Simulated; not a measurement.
# Ti (bcc): from the first guess to the electronic structure

Task: find the zero-pressure cell of Ti (bcc) and describe its electrons. The run doesn't test whether this is the element's stable form.

This is Ti in the bcc structure; at room conditions it is hcp.

Method: DFT r²SCAN, scalar-relativistic, plane waves, PAW (the target; the first runs use scalar-relativistic PBE).

## 1. The structure to begin with

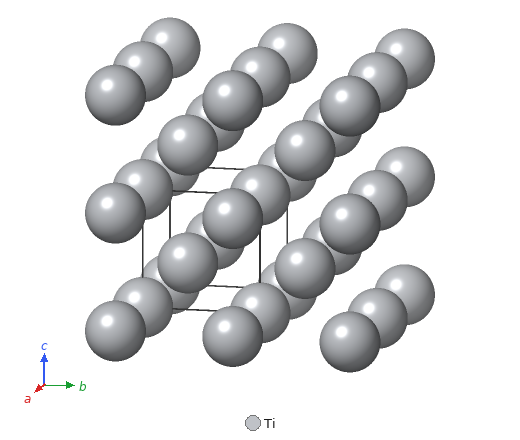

Start, viewed slightly off an axis; titanium light grey. 2×2×2 cells are drawn. Atoms on the faces are drawn again on the opposite ones. The cell drawn here is the conventional one.

Coordinates:

```xyz
1
Lattice="-1.6403 1.6403 1.6403 1.6403 -1.6403 1.6403 1.6403 1.6403 -1.6403" Properties=species:S:1:pos:R:3 pbc="T T T"
Ti    0.0000    0.0000    0.0000
```

## 2. At the starting volume (PBE, 8×8×8 mesh)

Contents of input.yaml:

```yaml
crystal:
  lattice:
    - [-1.6402841938, 1.6402841938, 1.6402841938]
    - [1.6402841938, -1.6402841938, 1.6402841938]
    - [1.6402841938, 1.6402841938, -1.6402841938]
  atoms:
    - { symbol: Ti, position: [0.0, 0.0, 0.0] }
basis:
  ecutwfc: 420
  ecutrho_ratio: 4
kpoints:
  mp_grid: { grid: [8, 8, 8] }
hamiltonian:
  xc: pbe
scf:
  occupations: { method: gaussian, width: 0.05 }
output:
  forces: true
  stress: true
  eigenvalues: true
```

Log, cut to the lines that bear on the results:

```text
Warning: RAYON_NUM_THREADS=2 ignored (pool sized by the plan → 2); use --threads N
[...]
Pseudopotentials: kind: paw
Pseudopotential: Ti, paw, valence charge 12, recommended cutoff 420 eV (normal), Ti.paw
Functional definition: PBE
[...]
Crystal: 1 atoms, lattice volume = 17.653 Å³
Basis set: ecut = 420 eV, 369 PW (Γ), exchange–correlation on 40×40×40 points (8 copies of the dense FFT grid, shifted against one another)
Bands: 10, of which v1, the nominal top of the filled ones, is band 6 counted from 1 (5 counted from 0)
Symmetry: 48 space group operations
Space group: Im-3m (ITA 229), of the structure as read, at distance tolerance 2.6e-5 Å
k-points: 29 of 512
[...]
SCF iter   1: F=—  HF=-2499.556282 eV  |F-HF|=—  |Δ(HF+E_count)|=         —  Δρ=2.70e-3  dr2=1.33e-3  ethr=1.77e-3  ⟨swp⟩=4.4  Hψ=1543  notcnv=0
[...]
SCF iter   6: F=-2499.555852 eV  HF=-2499.555852 eV  |F-HF|=2.86e-10  |Δ(HF+E_count)|=  5.88e-10  Δρ=1.48e-6  dr2=4.05e-10  ethr=8.46e-11  ⟨swp⟩=2.3  Hψ=937  notcnv=0
[...]
SCF converged after 6 iterations
Free energy (F): -2499.555852 eV
[...]
E sigma→0 (E₀):  -2499.554247 eV
Entropy (-TS):   -0.003210 eV (-3.210 meV/atom)
Fermi energy:    12.866719 eV
[...]
--- Forces (eV/Å), atoms counted from 1 ---
  atom   1  Ti    -0.00000000     0.00000000    -0.00000000
[...]
--- Stress (GPa, compression-positive) ---
       -2.606807       0.000000       0.000000
        0.000000      -2.606807      -0.000000
        0.000000      -0.000000      -2.606807
  P = ⅓ Tr σ = -2.6068 GPa (-26.068 kbar)
--- Band table (eV; the first three rows and the last of 29) ---
  k-point 0: bands = ["-43.6334", "-19.5229", "-19.5229", "-19.5229", "6.9801", "13.8607", "13.8607", "13.8607", "15.5885", "15.5885"]
[...]
```

Run time: 0.36 s. Hardware: 2 threads of an Arm CPU, shared host; peak memory 0.25 GiB.

This gives: volume 17.653 Å³/atom, pressure -2.61 GPa, metallic.

## 3. Volume 17.346 Å³/atom (PBE, 8×8×8 mesh)

input.yaml: that of step 2 with these lines changed.

```diff
@@ -2,5 +2,5 @@
   lattice:
-    - [-1.6402841938, 1.6402841938, 1.6402841938]
-    - [1.6402841938, -1.6402841938, 1.6402841938]
-    - [1.6402841938, 1.6402841938, -1.6402841938]
+    - [-1.6307266005, 1.6307266005, 1.6307266005]
+    - [1.6307266005, -1.6307266005, 1.6307266005]
+    - [1.6307266005, 1.6307266005, -1.6307266005]
   atoms:
```

Log, cut to the lines that bear on the results:

```text
Warning: RAYON_NUM_THREADS=2 ignored (pool sized by the plan → 2); use --threads N
[...]
[... 3 set-up lines as earlier in the session ...]
[...]
Crystal: 1 atoms, lattice volume = 17.346 Å³
Basis set: ecut = 420 eV, 321 PW (Γ), exchange–correlation on 40×40×40 points (8 copies of the dense FFT grid, shifted against one another)
Bands: 10, of which v1, the nominal top of the filled ones, is band 6 counted from 1 (5 counted from 0)
[... 2 set-up lines as earlier in the session ...]
k-points: 29 of 512
[...]
SCF iter   1: F=—  HF=-2499.559428 eV  |F-HF|=—  |Δ(HF+E_count)|=         —  Δρ=2.47e-3  dr2=1.03e-3  ethr=1.77e-3  ⟨swp⟩=4.4  Hψ=1530  notcnv=0
[...]
SCF iter   6: F=-2499.559115 eV  HF=-2499.559115 eV  |F-HF|=2.96e-11  |Δ(HF+E_count)|=   5.61e-9  Δρ=8.65e-7  dr2=1.01e-10  ethr=2.85e-11  ⟨swp⟩=2.4  Hψ=938  notcnv=0
[...]
SCF converged after 6 iterations
Free energy (F): -2499.559115 eV
[...]
E sigma→0 (E₀):  -2499.557535 eV
Entropy (-TS):   -0.003160 eV (-3.160 meV/atom)
Fermi energy:    13.135454 eV
[...]
--- Forces (eV/Å), atoms counted from 1 ---
  atom   1  Ti    -0.00000000    -0.00000000     0.00000000
[...]
--- Stress (GPa, compression-positive) ---
       -0.774951       0.000000      -0.000000
       -0.000000      -0.774951      -0.000000
       -0.000000       0.000000      -0.774951
  P = ⅓ Tr σ = -0.7750 GPa (-7.750 kbar)
--- Band table (eV; the first three rows and the last of 29) ---
  k-point 0: bands = ["-43.3303", "-19.2004", "-19.2004", "-19.2004", "7.2151", "14.1451", "14.1451", "14.1451", "15.9108", "15.9108"]
[...]
```

It took 0.35 s on 2 threads of an Arm CPU, shared host; peak memory 0.25 GiB.

In short: volume 17.346 Å³/atom, pressure -0.77 GPa, metallic.

## 4. Volume 17.225 Å³/atom (PBE, 8×8×8 mesh)

input.yaml: that of step 3 with these lines changed.

```diff
@@ -2,5 +2,5 @@
   lattice:
-    - [-1.6307266005, 1.6307266005, 1.6307266005]
-    - [1.6307266005, -1.6307266005, 1.6307266005]
-    - [1.6307266005, 1.6307266005, -1.6307266005]
+    - [-1.626915435, 1.626915435, 1.626915435]
+    - [1.626915435, -1.626915435, 1.626915435]
+    - [1.626915435, 1.626915435, -1.626915435]
   atoms:
```

Log, cut to the lines that bear on the results:

```text
Warning: RAYON_NUM_THREADS=2 ignored (pool sized by the plan → 2); use --threads N
[...]
[... 3 set-up lines as earlier in the session ...]
[...]
Crystal: 1 atoms, lattice volume = 17.225 Å³
Basis set: ecut = 420 eV, 321 PW (Γ), exchange–correlation on 40×40×40 points (8 copies of the dense FFT grid, shifted against one another)
Bands: 10, of which v1, the nominal top of the filled ones, is band 6 counted from 1 (5 counted from 0)
[... 2 set-up lines as earlier in the session ...]
k-points: 29 of 512
[...]
SCF iter   1: F=—  HF=-2499.559708 eV  |F-HF|=—  |Δ(HF+E_count)|=         —  Δρ=2.36e-3  dr2=9.02e-4  ethr=1.77e-3  ⟨swp⟩=4.3  Hψ=1518  notcnv=0
[...]
SCF iter   6: F=-2499.559416 eV  HF=-2499.559416 eV  |F-HF|=5.09e-11  |Δ(HF+E_count)|=   1.22e-8  Δρ=8.21e-7  dr2=3.65e-11  ethr=5.15e-11  ⟨swp⟩=2.4  Hψ=940  notcnv=0
[...]
SCF converged after 6 iterations
Free energy (F): -2499.559416 eV
[...]
E sigma→0 (E₀):  -2499.557832 eV
Entropy (-TS):   -0.003167 eV (-3.167 meV/atom)
Fermi energy:    13.244354 eV
[...]
--- Forces (eV/Å), atoms counted from 1 ---
  atom   1  Ti    -0.00000000     0.00000000     0.00000000
[...]
--- Stress (GPa, compression-positive) ---
       -0.009489      -0.000000      -0.000000
        0.000000      -0.009489      -0.000000
        0.000000      -0.000000      -0.009489
  P = ⅓ Tr σ = -0.0095 GPa (-0.095 kbar)
--- Band table (eV; the first three rows and the last of 29) ---
  k-point 0: bands = ["-43.2078", "-19.0699", "-19.0699", "-19.0699", "7.3108", "14.2602", "14.2602", "14.2602", "16.0411", "16.0411"]
[...]
```

Run time: 0.36 s. Hardware: 2 threads of an Arm CPU, shared host; peak memory 0.25 GiB.

In short: volume 17.225 Å³/atom, pressure -0.01 GPa, metallic.

## 5. First run at r²SCAN

input.yaml: that of step 4 with these lines changed.

```diff
@@ -8,8 +8,8 @@
 basis:
-  ecutwfc: 420
+  ecutwfc: 500
   ecutrho_ratio: 4
 kpoints:
-  mp_grid: { grid: [8, 8, 8] }
+  mp_grid: { grid: [18, 18, 18] }
 hamiltonian:
-  xc: pbe
+  xc: r2scan
 scf:
```

Log, cut to the lines that bear on the results:

```text
Warning: RAYON_NUM_THREADS=2 ignored (pool sized by the plan → 2); use --threads N
[...]
[... 1 set-up line as earlier in the session ...]
Pseudopotential: Ti, paw, valence charge 12, recommended cutoff 500 eV (meta_gga), Ti.paw
Functional definition: r2SCAN
[...]
Crystal: 1 atoms, lattice volume = 17.225 Å³
Basis set: ecut = 500 eV, 429 PW (Γ), exchange–correlation on 96×96×96 points (64 copies of the dense FFT grid, shifted against one another)
Bands: 10, of which v1, the nominal top of the filled ones, is band 6 counted from 1 (5 counted from 0)
[... 2 set-up lines as earlier in the session ...]
k-points: 195 of 5832
[...]
SCF iter   1: F=—  HF=-2504.214389 eV  |F-HF|=—  |Δ(HF+E_count)|=         —  Δρ=1.43e-2  dr2=2.99e-2  dr2_τ=6.88e-3  ethr=1.77e-3  ⟨swp⟩=4.6  Hψ=10695  notcnv=0
[...]
SCF iter   6: F=-2504.235913 eV  HF=-2504.235913 eV  |F-HF|=1.48e-9  |Δ(HF+E_count)|=   4.96e-7  Δρ=3.94e-6  dr2=1.21e-9  dr2_τ=1.34e-10  ethr=8.33e-10  ⟨swp⟩=5.5  Hψ=8694  notcnv=0
[...]
SCF converged after 6 iterations
Free energy (F): -2504.235913 eV
[...]
E sigma→0 (E₀):  -2504.234784 eV
Entropy (-TS):   -0.002257 eV (-2.257 meV/atom)
Fermi energy:    13.269772 eV
[...]
--- Forces (eV/Å), atoms counted from 1 ---
  atom   1  Ti    -0.00000000     0.00000000     0.00000000
[...]
--- Stress (GPa, compression-positive) ---
       -0.284343       0.000000      -0.000000
       -0.000000      -0.284343      -0.000000
       -0.000000       0.000000      -0.284343
  P = ⅓ Tr σ = -0.2843 GPa (-2.843 kbar)
--- Band table (eV; the first three rows and the last of 195) ---
  k-point 0: bands = ["-45.6492", "-20.4326", "-20.4326", "-20.4326", "6.8791", "14.4091", "14.4091", "14.4091", "16.2080", "16.2080"]
[...]
```

Run time: 2.7 s. Hardware: 2 threads of an Arm CPU, shared host; peak memory 0.38 GiB.

Read off: volume 17.225 Å³/atom, pressure -0.28 GPa, metallic.

## 6. Stepping to 17.156 Å³/atom

input.yaml: that of step 5 with these lines changed.

```diff
@@ -2,5 +2,5 @@
   lattice:
-    - [-1.626915435, 1.626915435, 1.626915435]
-    - [1.626915435, -1.626915435, 1.626915435]
-    - [1.626915435, 1.626915435, -1.626915435]
+    - [-1.6247433157, 1.6247433157, 1.6247433157]
+    - [1.6247433157, -1.6247433157, 1.6247433157]
+    - [1.6247433157, 1.6247433157, -1.6247433157]
   atoms:
```

Log, cut to the lines that bear on the results:

```text
Warning: RAYON_NUM_THREADS=2 ignored (pool sized by the plan → 2); use --threads N
[...]
[... 3 set-up lines as earlier in the session ...]
[...]
Crystal: 1 atoms, lattice volume = 17.156 Å³
Basis set: ecut = 500 eV, 429 PW (Γ), exchange–correlation on 96×96×96 points (64 copies of the dense FFT grid, shifted against one another)
Bands: 10, of which v1, the nominal top of the filled ones, is band 6 counted from 1 (5 counted from 0)
[... 2 set-up lines as earlier in the session ...]
k-points: 195 of 5832
[...]
SCF iter   1: F=—  HF=-2504.213931 eV  |F-HF|=—  |Δ(HF+E_count)|=         —  Δρ=1.43e-2  dr2=2.97e-2  dr2_τ=6.99e-3  ethr=1.77e-3  ⟨swp⟩=4.6  Hψ=10684  notcnv=0
[...]
SCF iter   6: F=-2504.235939 eV  HF=-2504.235939 eV  |F-HF|=1.29e-9  |Δ(HF+E_count)|=   4.81e-7  Δρ=3.78e-6  dr2=1.07e-9  dr2_τ=1.28e-10  ethr=8.33e-10  ⟨swp⟩=5.5  Hψ=8712  notcnv=0
[...]
SCF converged after 6 iterations
Free energy (F): -2504.235939 eV
[...]
E sigma→0 (E₀):  -2504.234818 eV
Entropy (-TS):   -0.002242 eV (-2.242 meV/atom)
Fermi energy:    13.332623 eV
[...]
--- Forces (eV/Å), atoms counted from 1 ---
  atom   1  Ti    -0.00000000     0.00000000    -0.00000000
[...]
--- Stress (GPa, compression-positive) ---
        0.165772       0.000000       0.000000
       -0.000000       0.165772      -0.000000
       -0.000000       0.000000       0.165772
  P = ⅓ Tr σ = 0.1658 GPa (1.658 kbar)
--- Band table (eV; the first three rows and the last of 195) ---
  k-point 0: bands = ["-45.5773", "-20.3561", "-20.3561", "-20.3561", "6.9343", "14.4763", "14.4763", "14.4763", "16.2838", "16.2838"]
[...]
```

It took 3.2 s on 2 threads of an Arm CPU, shared host; peak memory 0.38 GiB.

Read off: volume 17.156 Å³/atom, pressure 0.17 GPa, a metal on this mesh.

## 7. Volume 17.181 Å³/atom

input.yaml: that of step 6 with these lines changed.

```diff
@@ -2,5 +2,5 @@
   lattice:
-    - [-1.6247433157, 1.6247433157, 1.6247433157]
-    - [1.6247433157, -1.6247433157, 1.6247433157]
-    - [1.6247433157, 1.6247433157, -1.6247433157]
+    - [-1.6255383941, 1.6255383941, 1.6255383941]
+    - [1.6255383941, -1.6255383941, 1.6255383941]
+    - [1.6255383941, 1.6255383941, -1.6255383941]
   atoms:
```

Log, cut to the lines that bear on the results:

```text
Warning: RAYON_NUM_THREADS=2 ignored (pool sized by the plan → 2); use --threads N
[...]
[... 3 set-up lines as earlier in the session ...]
[...]
Crystal: 1 atoms, lattice volume = 17.181 Å³
Basis set: ecut = 500 eV, 429 PW (Γ), exchange–correlation on 96×96×96 points (64 copies of the dense FFT grid, shifted against one another)
Bands: 10, of which v1, the nominal top of the filled ones, is band 6 counted from 1 (5 counted from 0)
[... 2 set-up lines as earlier in the session ...]
k-points: 195 of 5832
[...]
SCF iter   1: F=—  HF=-2504.214120 eV  |F-HF|=—  |Δ(HF+E_count)|=         —  Δρ=1.43e-2  dr2=2.98e-2  dr2_τ=6.95e-3  ethr=1.77e-3  ⟨swp⟩=4.6  Hψ=10700  notcnv=0
[...]
SCF iter   6: F=-2504.235950 eV  HF=-2504.235950 eV  |F-HF|=1.32e-9  |Δ(HF+E_count)|=   4.85e-7  Δρ=3.81e-6  dr2=1.10e-9  dr2_τ=1.30e-10  ethr=8.33e-10  ⟨swp⟩=5.5  Hψ=8712  notcnv=0
[...]
SCF converged after 6 iterations
Free energy (F): -2504.235950 eV
[...]
E sigma→0 (E₀):  -2504.234826 eV
Entropy (-TS):   -0.002248 eV (-2.248 meV/atom)
Fermi energy:    13.309584 eV
[...]
--- Forces (eV/Å), atoms counted from 1 ---
  atom   1  Ti    -0.00000000     0.00000000    -0.00000000
[...]
--- Stress (GPa, compression-positive) ---
        0.000125       0.000000       0.000000
        0.000000       0.000125       0.000000
        0.000000      -0.000000       0.000125
  P = ⅓ Tr σ = 0.0001 GPa (0.001 kbar)
--- Band table (eV; the first three rows and the last of 195) ---
  k-point 0: bands = ["-45.6036", "-20.3841", "-20.3841", "-20.3841", "6.9141", "14.4516", "14.4517", "14.4517", "16.2560", "16.2560"]
[...]
```

It took 2.7 s on 2 threads of an Arm CPU, shared host; peak memory 0.38 GiB.

Result: volume 17.181 Å³/atom, pressure 0.00 GPa, no gap.

## 8. The volume search in one table

| step | level | mesh | relaxed | volume (Å³/atom) | pressure (GPa) |
| --- | --- | --- | --- | --- | --- |
| 2 | PBE | 8×8×8 | nothing | 17.653 | -2.61 |
| 3 | PBE | 8×8×8 | nothing | 17.346 | -0.77 |
| 4 | PBE | 8×8×8 | nothing | 17.225 | -0.01 |
| 5 | r²SCAN | 18×18×18 | nothing | 17.225 | -0.28 |
| 6 | r²SCAN | 18×18×18 | nothing | 17.156 | 0.17 |
| 7 | r²SCAN | 18×18×18 | nothing | 17.181 | 0.00 |

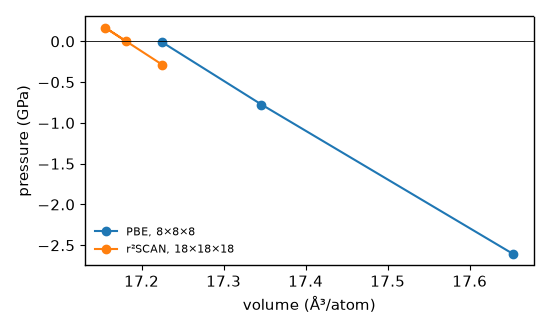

Pressure against volume, run by run.

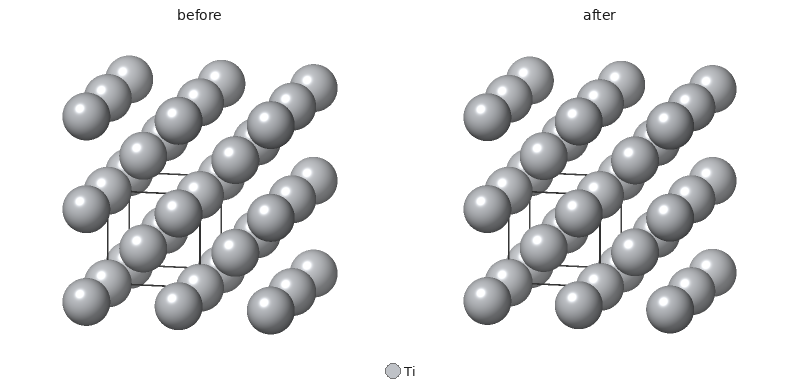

The structure before (left) and after (right), at one scale. Drawn in the start's conventional cell.

How the cell compares, before and after:

| cell as typed | before | after | change |
| --- | --- | --- | --- |
| a (Å) | 2.841 | 2.816 | -0.9 % |
| b (Å) | 2.841 | 2.816 | -0.9 % |
| c (Å) | 2.841 | 2.816 | -0.9 % |
| volume (Å³/atom) | 17.653 | 17.181 | -2.7 % |
| shortest distance (Å) | 2.841 | 2.816 | -0.9 % |
| space group | Im-3m | Im-3m | same |

[end of part 1 of 2]
